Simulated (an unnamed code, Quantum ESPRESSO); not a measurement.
## Mode couplings of Rb (Im-3m) in a second program

Wanted: phonons, linewidths and couplings of Rb (Im-3m) from a second program.

Main program and level: the unnamed code and Quantum ESPRESSO 7.5; DFT PBE, scalar-relativistic, plane waves, PAW, in the first sound run; inputs show where later runs differ.

## 1. Set-up

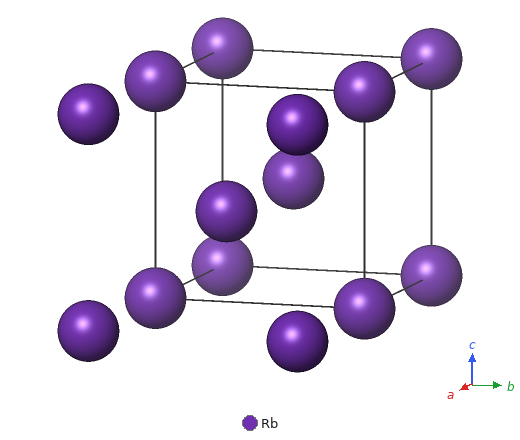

The cell as given, slightly off an axis (rubidium purple). 2×1×1 cells are drawn. This picture shows the conventional cell, with its axes. Some periodic images of atoms are drawn too.

As a file:

```cif
data_structure
_symmetry_space_group_name_H-M 'Im-3m'
_symmetry_Int_Tables_number 229
_cell_length_a 5.6050
_cell_length_b 5.6050
_cell_length_c 5.6050
_cell_angle_alpha 90.000
_cell_angle_beta 90.000
_cell_angle_gamma 90.000
_cell_volume 176.09
loop_
_atom_site_label
_atom_site_type_symbol
_atom_site_symmetry_multiplicity
_atom_site_Wyckoff_symbol
_atom_site_fract_x
_atom_site_fract_y
_atom_site_fract_z
_atom_site_occupancy
Rb1 Rb 2 a 0.00000 0.00000 0.00000 1
```

## 2. Relaxation

Lattice constant and positions set the bands and the force constants, so the cell is relaxed first.

The input, input.yaml:

```yaml
crystal:
  lattice:
    - [-2.8025, 2.8025, 2.8025]
    - [2.8025, -2.8025, 2.8025]
    - [2.8025, 2.8025, -2.8025]
  atoms:
    - { symbol: Rb, position: [0.0, 0.0, 0.0] }
kpoints:
  mp_grid: { grid: [8, 8, 8] }
hamiltonian:
  xc: pbe
scf:
  occupations: { method: gaussian, width: 0.1 }
output:
  forces: true
  stress: true
  eigenvalues: true
relax:
  adjacent_minimum: "off"
  f_tol: 0.005
  max_steps: 80
  cell: { stress_tol: 0.05 }
```

Started as:

```console
$ dft run input.yaml --threads 4 --pin off --max-ram 8192MiB --backend cpu --events-out ev --progress --plain --runs-dir out
```

Numbers of over 12 decimals in the logs are rounded to 6 here.

The program printed:

```text
[the first part of the log is left out]
  E_local      = -709.232461  (includes V_loc(G=0)·N_el)
  E_nonlocal   = 173.577699
  E_hartree    = 198.987808
  E_xc         = -129.248827
  E_vxc        = -135.149272  (∫ρ·V_xc dr)
  E_paw        = -2618.019019  (= ΣΔE_a)
  E_vpaw       = -36.973067  (= ΣTr[D̂ρ^β])
  E_aug_tail   = -0.000001  (compensation charges beyond the density's cutoff)
  E_ewald      = -374.155910
  E_smearing   = -0.007453  (= −TS)
  E_closure    = -0.000000  (closes the sum)
  Σ components = -3267.346700   (vs F -3267.346700, Δ=0.00e0)
--- Forces (eV/Å), atoms counted from 1 ---
  atom   1  Rb    -0.00000000    -0.00000000     0.00000000
  max |Σ_I F_I| component: 3.90e-32 eV/Å
--- Stress (GPa, compression-positive) ---
        0.004858       0.000000       0.000000
       -0.000000       0.004858      -0.000000
       -0.000000       0.000000       0.004858
  P = ⅓ Tr σ = 0.0049 GPa (0.049 kbar)
--- Band table (eV; the first three rows and the last of 29) ---
  k-point 0: bands = ["-26.9715", "-11.0142", "-11.0142", "-11.0142", "-0.0370", "5.6062", "5.6062", "5.6062", "6.5377"]
  k-point 1: bands = ["-26.9709", "-11.0284", "-11.0188", "-11.0142", "0.1461", "5.2860", "5.3670", "5.7744", "6.2834"]
  k-point 2: bands = ["-26.9694", "-11.0621", "-11.0301", "-11.0142", "0.6695", "4.3924", "4.9429", "6.2666", "6.3589"]
  k-point 28: bands = ["-26.9641", "-11.0821", "-11.0821", "-11.0821", "3.1910", "3.1910", "5.1714", "5.1714", "5.1714"]
--- Relaxed structure (3 steps of the walk, 3 accepted, 1 SCFs on fresh bases) ---
  F+E_penalty+E_count = -3267.34670001 eV   max|allowed force component| = 0.000e0 eV/Å   (the final SCF, on the basis selected at the relaxed cell)
  cell:  # Å, volume = 91.2562 Å³
    - [-2.836182, 2.836182, 2.836182]
    - [2.836182, -2.836182, 2.836182]
    - [2.836182, 2.836182, -2.836182]
  atoms:
    - { symbol: Rb, position: [0.0, 0.0, 0.0] }
```

Elapsed: 1.7 s, on 4 threads of Arm Neoverse V2, shared host; peak memory 0.33 GiB.

Relaxation path:

```tsv
step	energy less that of the first step (eV)	largest force component (eV/Å)	pressure (GPa)	volume (Å³)
1	0.0000	0.0000	0.11	88.04
2	-0.0002	0.0000	0.10	88.36
3	-0.0011	0.0000	0.00	91.26
4	-0.0011	0.0000	0.00	91.26
```

The log counts 1 steps on a newly chosen plane-wave basis, not all of them marked here; energy and pressure can jump at such steps.

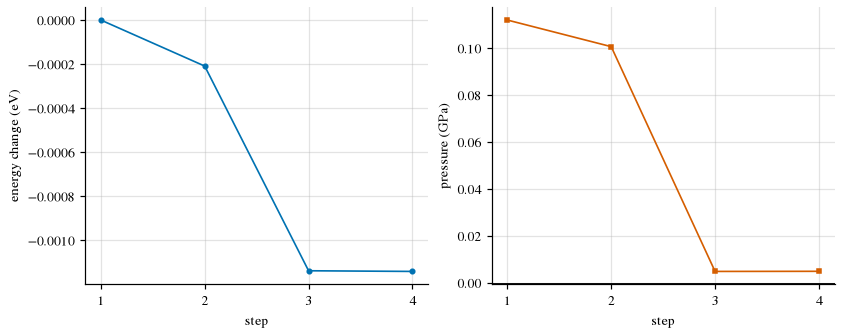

Energy and pressure along the relaxation.

```tsv
conventional cell, symmetrised	before	after	change
a (Å)	5.605	5.672	+1.2 %
b (Å)	5.605	5.672	+1.2 %
c (Å)	5.605	5.672	+1.2 %
volume (Å³/atom)	88.04	91.26	+3.6 %
```

Final coordinates:

```
Rb
1.0
    -2.83618    2.83618    2.83618
     2.83618   -2.83618    2.83618
     2.83618    2.83618   -2.83618
Rb
1
Direct
  0.00000 0.00000 0.00000
```

This step gave:

- pressure: 0.004858 GPa
- volume per atom: 91.26 Å³
- metallic on mesh: yes
- gap on the k-mesh: 0 eV

The largest force is now zero by symmetry and the largest stress component 0.0049 GPa.

## 3. Ground state with pw.x

ph.x needs a tightly converged ground state on the same k mesh; the cell is that of the step before.

This step: DFT PBE, scalar-relativistic, plane waves, GBRV ultrasoft pseudopotentials (Quantum ESPRESSO 7.5).

The input, pw.in:

```
&control
   calculation = 'scf'
   prefix = 'x'
   outdir = './tmp'
   pseudo_dir = './pseudo'
   tprnfor = .true.
   tstress = .true.
/
&system
   ibrav = 0
   nat = 1
   ntyp = 1
   ecutwfc = 45.0
   ecutrho = 360.0
   occupations = 'smearing'
   smearing = 'fd'
   degauss = 0.00734986
   nbnd = 11
/
&electrons
   conv_thr = 1.0d-11
   mixing_beta = 0.5
/
ATOMIC_SPECIES
 Rb     85.4678  Rb.upf
CELL_PARAMETERS angstrom
    -2.836182244    2.836182244    2.836182244
     2.836182244   -2.836182244    2.836182244
     2.836182244    2.836182244   -2.836182244
ATOMIC_POSITIONS crystal
 Rb     0.000000000   0.000000000   0.000000000
K_POINTS automatic
 8 8 8 0 0 0
```

Started as:

```console
$ OMP_NUM_THREADS=1 mpirun -n 4 pw.x -nk 4 -in pw.in > pw.x.log
```

The program printed:

```text
Program PWSCF v.7.5

     This program is part of the open-source Quantum ESPRESSO suite
     for quantum simulation of materials; please cite
         "P. Giannozzi et al., J. Phys.:Condens. Matter 21 395502 (2009);
         "P. Giannozzi et al., J. Phys.:Condens. Matter 29 465901 (2017);
         "P. Giannozzi et al., J. Chem. Phys. 152 154105 (2020);
     in publications or presentations arising from this work. More details at

     Message from routine setup:
     using ibrav=0 with symmetry is DISCOURAGED, use correct ibrav instead

     G-vector sticks info
     --------------------
     sticks:   dense  smooth     PW     G-vecs:    dense   smooth      PW
     Sum        2329    1151    387                71113    25003    4753

     Using Slab Decomposition

     bravais-lattice index     =            0
     lattice parameter (alat)  =       9.2831  a.u.
     unit-cell volume          =     615.8274 (a.u.)^3
     number of atoms/cell      =            1
     number of atomic types    =            1
     number of electrons       =         9.00
     number of Kohn-Sham states=           11
     kinetic-energy cutoff     =      45.0000  Ry
     charge density cutoff     =     360.0000  Ry
     scf convergence threshold =      1.0E-11
     mixing beta               =       0.5000
     number of iterations used =            8  plain     mixing
     Exchange-correlation= SLA  PW   PBE  PBE
                           (   1   4   3   4   0   0   0)

     celldm(1)=   9.283113  celldm(2)=   0.000000  celldm(3)=   0.000000
     celldm(4)=   0.000000  celldm(5)=   0.000000  celldm(6)=   0.000000

     crystal axes: (cart. coord. in units of alat)
               a(1) = (  -0.577350   0.577350   0.577350 )
               a(2) = (   0.577350  -0.577350   0.577350 )
               a(3) = (   0.577350   0.577350  -0.577350 )

     reciprocal axes: (cart. coord. in units 2 pi/alat)
               b(1) = ( -0.000000  0.866025  0.866025 )
               b(2) = (  0.866025 -0.000000  0.866025 )
               b(3) = (  0.866025  0.866025  0.000000 )

     PseudoPot. # 1 for Rb read from file:
     ./pseudo/Rb.upf
     Pseudo is Ultrasoft + core correction, Zval =  9.0
     Using radial grid of  881 points,  6 beta functions with:
                l(1) =   0
                l(2) =   0
                l(3) =   1
                l(4) =   1
                l(5) =   2
                l(6) =   2
     Q(r) pseudized with  8 coefficients,  rinner =    1.900   1.900   1.900
                                                       1.900   1.900

     atomic species   valence    mass     pseudopotential
     Rb                9.00    85.46780     Rb( 1.00)

     48 Sym. Ops., with inversion, found

   Cartesian axes

     site n.     atom                  positions (alat units)
         1        Rb     tau(   1) = (   0.0000000   0.0000000   0.0000000  )

     number of k points=    29  Fermi-Dirac smearing, width (Ry)=  0.0073
                       cart. coord. in units 2pi/alat
        k(    1) = (   0.0000000   0.0000000   0.0000000), wk =   0.0039062
        k(    2) = (   0.1082532   0.1082532   0.0000000), wk =   0.0468750
        k(    3) = (   0.2165064   0.2165064   0.0000000), wk =   0.0468750
        k(    4) = (   0.3247595   0.3247595   0.0000000), wk =   0.0468750
        k(    5) = (  -0.4330127  -0.4330127   0.0000000), wk =   0.0234375
        k(    6) = (   0.2165064   0.1082532   0.1082532), wk =   0.0937500
        k(    7) = (   0.3247595   0.2165064   0.1082532), wk =   0.1875000
        k(    8) = (   0.4330127   0.3247595   0.1082532), wk =   0.1875000
        k(    9) = (   0.4330127   0.2165064   0.2165064), wk =   0.0937500
        k(   10) = (   0.5412659   0.3247595   0.2165064), wk =   0.0937500
        k(   11) = (   0.2165064   0.2165064   0.2165064), wk =   0.0312500
        k(   12) = (   0.3247595   0.3247595   0.2165064), wk =   0.0937500
        k(   13) = (   0.4330127   0.4330127   0.2165064), wk =   0.0468750
        k(   14) = (   0.0000000   0.0000000   0.2165064), wk =   0.0234375
        k(   15) = (   0.4330127   0.3247595   0.3247595), wk =   0.0937500
        k(   16) = (   0.0000000  -0.1082532   0.3247595), wk =   0.0937500
[...]
k(   22) = (   0.4330127   0.4330127   0.4330127), wk =   0.0078125
        k(   23) = (   0.0000000   0.0000000   0.4330127), wk =   0.0234375
        k(   24) = (   0.0000000  -0.1082532   0.5412659), wk =   0.0937500
        k(   25) = (  -0.8660254  -0.2165064  -0.2165064), wk =   0.0468750
        k(   26) = (  -0.7577722  -0.1082532  -0.2165064), wk =   0.0937500
        k(   27) = (   0.0000000  -0.0000000   0.6495191), wk =   0.0234375
        k(   28) = (  -0.8660254  -0.1082532  -0.1082532), wk =   0.0468750
        k(   29) = (  -0.8660254  -0.8660254  -0.8660254), wk =   0.0039062

     Dense  grid:    71113 G-vectors     FFT dimensions: (  60,  60,  60)

     Smooth grid:    25003 G-vectors     FFT dimensions: (  40,  40,  40)

     Initial potential from superposition of free atoms

     starting charge       8.4945, renormalised to       9.0000

     negative rho (up, down):  7.669E-02 0.000E+00
     Starting wfcs are   10 randomized atomic wfcs +    1 random wfcs

     Self-consistent Calculation

     iteration #  1     ecut=    45.00 Ry     beta= 0.50
     Davidson diagonalization with overlap
     ethr =  1.00E-02,  avg # of iterations =  4.6

     negative rho (up, down):  7.184E-02 0.000E+00

     total energy              =     -53.13846678 Ry
     estimated scf accuracy    <       0.16058952 Ry

     iteration #  2     ecut=    45.00 Ry     beta= 0.50
     Davidson diagonalization with overlap
     ethr =  1.78E-03,  avg # of iterations =  2.0

     negative rho (up, down):  7.174E-02 0.000E+00

     total energy              =     -53.15610411 Ry
     estimated scf accuracy    <       0.00796445 Ry

     iteration #  3     ecut=    45.00 Ry     beta= 0.50
     Davidson diagonalization with overlap
     ethr =  8.85E-05,  avg # of iterations =  5.0

     negative rho (up, down):  7.291E-02 0.000E+00

     total energy              =     -53.15748358 Ry
     estimated scf accuracy    <       0.00071743 Ry

     iteration #  4     ecut=    45.00 Ry     beta= 0.50
     Davidson diagonalization with overlap
     ethr =  7.97E-06,  avg # of iterations =  4.7

     negative rho (up, down):  7.271E-02 0.000E+00

     total energy              =     -53.15751434 Ry
     estimated scf accuracy    <       0.00001183 Ry

     iteration #  5     ecut=    45.00 Ry     beta= 0.50
     Davidson diagonalization with overlap
     ethr =  1.31E-07,  avg # of iterations =  3.9

     negative rho (up, down):  7.260E-02 0.000E+00

     total energy              =     -53.15751753 Ry
     estimated scf accuracy    <       0.00000063 Ry

     iteration #  6     ecut=    45.00 Ry     beta= 0.50
     Davidson diagonalization with overlap
     ethr =  6.96E-09,  avg # of iterations =  1.9

     negative rho (up, down):  7.237E-02 0.000E+00

     total energy              =     -53.15751774 Ry
     estimated scf accuracy    <       0.00000022 Ry

     iteration #  7     ecut=    45.00 Ry     beta= 0.50
     Davidson diagonalization with overlap
     ethr =  2.40E-09,  avg # of iterations =  1.7

     negative rho (up, down):  7.238E-02 0.000E+00

     total energy              =     -53.15751776 Ry
     estimated scf accuracy    <          2.7E-09 Ry

     iteration #  8     ecut=    45.00 Ry     beta= 0.50
     Davidson diagonalization with overlap
     ethr =  2.96E-11,  avg # of iterations =  2.3

     negative rho (up, down):  7.240E-02 0.000E+00

     total energy              =     -53.15751776 Ry
     estimated scf accuracy    <          1.6E-09 Ry

     iteration #  9     ecut=    45.00 Ry     beta= 0.50
     Davidson diagonalization with overlap
     ethr =  1.73E-11,  avg # of iterations =  1.5

     negative rho (up, down):  7.240E-02 0.000E+00

     End of self-consistent calculation

          k = 0.0000 0.0000 0.0000 (  3103 PWs)   bands (ev):

   -26.9252 -10.9675 -10.9675 -10.9675   0.0141   5.6590   5.6590   5.6590
     6.5899   6.5899   8.6483

          k = 0.1083 0.1083 0.0000 (  3130 PWs)   bands (ev):

   -26.9246 -10.9817 -10.9722 -10.9675   0.1972   5.3384   5.4196   5.8271
     6.3356   6.5273   8.9465

          k = 0.2165 0.2165 0.0000 (  3136 PWs)   bands (ev):

   -26.9231 -11.0154 -10.9834 -10.9675   0.7205   4.4441   4.9954   6.3190
     6.4112   6.5041   8.6956

          k = 0.3248 0.3248 0.0000 (  3146 PWs)   bands (ev):

   -26.9217 -11.0484 -10.9946 -10.9675   1.5027   3.5004   4.6796   6.3882
     6.6968   7.0941   7.8997

          k =-0.4330-0.4330 0.0000 (  3128 PWs)   bands (ev):

   -26.9211 -11.0619 -10.9992 -10.9675   2.2220   2.7589   4.5674   6.2288
     7.2073   8.0407   8.3373

          k = 0.2165 0.1083 0.1083 (  3130 PWs)   bands (ev):

   -26.9236 -11.0048 -10.9775 -10.9709   0.5510   4.8045   5.0013   6.1229
     6.1709   6.7639   8.8410

          k = 0.3248 0.2165 0.1083 (  3146 PWs)   bands (ev):

   -26.9221 -11.0345 -10.9910 -10.9722   1.2106   3.9836   4.5983   6.2179
     6.5617   6.9808   8.0267

          k = 0.4330 0.3248 0.1083 (  3137 PWs)   bands (ev):

   -26.9211 -11.0545 -11.0018 -10.9725   2.0609   3.1058   4.3868   6.0289
     6.9426   7.2724   7.8396

          k = 0.4330 0.2165 0.2165 (  3145 PWs)   bands (ev):

   -26.9211 -11.0446 -11.0070 -10.9773   1.9621   3.5710   3.9893   6.1540
     6.4220   7.2197   8.2158

          k = 0.5413 0.3248 0.2165 (  3132 PWs)   bands (ev):

   -26.9206 -11.0443 -11.0191 -10.9785   2.7799   2.9313   3.7149   5.9265
     6.7368   6.9498   8.4592

          k = 0.2165 0.2165 0.2165 (  3112 PWs)   bands (ev):

   -26.9225 -11.0294 -10.9789 -10.9789   1.0544   4.3504   4.3504   6.3288
     6.7448   6.7448   8.3507

          k = 0.3248 0.3248 0.2165 (  3131 PWs)   bands (ev):

   -26.9214 -11.0442 -10.9964 -10.9802   1.8214   3.6086   4.0813   5.9411
     6.9409   7.0808   8.2658

          k = 0.4330 0.4330 0.2165 (  3130 PWs)   bands (ev):

   -26.9210 -11.0476 -11.0064 -10.9808   2.6040   2.8780   3.9930   5.6178
     7.1002   7.2593   8.0202

          k = 0.0000 0.0000 0.2165 (  3127 PWs)   bands (ev):

   -26.9240 -10.9852 -10.9769 -10.9769   0.3768   5.3356   5.3356   5.5548
     5.8869   6.9252   8.9286

          k = 0.4330 0.3248 0.3248 (  3125 PWs)   bands (ev):

   -26.9209 -11.0365 -11.0117 -10.9892   2.6366   3.3487   3.5611   5.2254
     7.1003   7.2511   8.4751

          k = 0.0000-0.1083 0.3248 (  3149 PWs)   bands (ev):

   -26.9226 -11.0143 -10.9884 -10.9787   0.8906   4.4857   5.0280   5.5269
     6.3209   7.0872   7.8869

          k = 0.0000-0.2165 0.4330 (  3142 PWs)   bands (ev):

[...]
k = 0.1083-0.1083 0.4330 (  3146 PWs)   bands (ev):

[...]
k =-0.8660-0.3248-0.3248 (  3138 PWs)   bands (ev):

[...]
k =-0.7578-0.2165-0.3248 (  3147 PWs)   bands (ev):

[...]
k =-0.6495-0.2165-0.2165 (  3162 PWs)   bands (ev):

[...]
k = 0.4330 0.4330 0.4330 (  3136 PWs)   bands (ev):

   -26.9209 -11.0137 -11.0137 -11.0137   3.2780   3.2780   3.2780   4.5586
     7.3146   7.3146   8.6646

          k = 0.0000 0.0000 0.4330 (  3151 PWs)   bands (ev):

   -26.9213 -11.0167 -11.0004 -11.0004   1.3744   4.3094   5.0229   5.0229
     6.4116   6.5334   8.0094

          k = 0.0000-0.1083 0.5413 (  3147 PWs)   bands (ev):

   -26.9200 -11.0380 -11.0124 -11.0028   2.0944   3.6724   4.8953   4.9349
     5.9781   7.1280   8.1528

          k =-0.8660-0.2165-0.2165 (  3138 PWs)   bands (ev):

   -26.9194 -11.0487 -11.0173 -11.0018   2.9015   2.9364   4.6476   4.8869
     6.2161   7.7272   8.1310

          k =-0.7578-0.1083-0.2165 (  3148 PWs)   bands (ev):

   -26.9191 -11.0412 -11.0283 -11.0064   2.7996   3.3476   4.1822   5.4376
     5.7859   7.3326   7.9432

          k = 0.0000-0.0000 0.6495 (  3156 PWs)   bands (ev):

   -26.9188 -11.0330 -11.0249 -11.0249   2.6703   3.5128   5.0778   5.0778
     5.1186   7.4229   7.9637

          k =-0.8660-0.1083-0.1083 (  3164 PWs)   bands (ev):

   -26.9183 -11.0393 -11.0301 -11.0256   3.1295   3.2457   4.6836   5.1229
     5.5244   7.3536   7.9043

          k =-0.8660-0.8660-0.8660 (  3132 PWs)   bands (ev):

   -26.9178 -11.0354 -11.0354 -11.0354   3.2427   3.2427   5.2217   5.2217
     5.2217   6.7593   7.9489

     the Fermi energy is     1.9834 ev

!    total energy              =     -53.15751776 Ry
     estimated scf accuracy    <          7.8E-12 Ry
     smearing contrib. (-TS)   =      -0.00245397 Ry
     internal energy E=F+TS    =     -53.15506379 Ry

     The total energy is F=E-TS. E is the sum of the following terms:
     one-electron contribution =     -26.82093639 Ry
     hartree contribution      =      14.15762905 Ry
     xc contribution           =     -12.99180431 Ry
     ewald contribution        =     -27.49995214 Ry

     convergence has been achieved in   9 iterations

     negative rho (up, down):  7.240E-02 0.000E+00

     Forces acting on atoms (cartesian axes, Ry/au):

     atom    1 type  1   force =     0.00000000    0.00000000    0.00000000

     Total force =     0.000000     Total SCF correction =     0.000000

     Computing stress (Cartesian axis) and pressure

     negative rho (up, down):  7.240E-02 0.000E+00
          total   stress  (Ry/bohr**3)                   (kbar)     P=        0.06
   0.00000043   0.00000000   0.00000000            0.06        0.00        0.00
   0.00000000   0.00000043   0.00000000            0.00        0.06        0.00
   0.00000000   0.00000000   0.00000043            0.00        0.00        0.06

     Writing all to output data dir ./tmp/x.save/ :
     XML data file, charge density, pseudopotentials, collected wavefunctions

   JOB DONE.
```

Numbers from this step:

- pressure: 0.006000 GPa

With these potentials, mesh and smearing the cell is at 0.0060 GPa.

(Part 1 of 2 ends here.)

[Logs are printed without paths, hosts, clocks, repeated set-up lines and the standing remarks that a program may print on its own settings, such as how far it seeks lower states.]

[Hosts, paths, dates, database ids (printed as entryN), source tags and the programs' standing remarks are cut or masked in the printed files.]
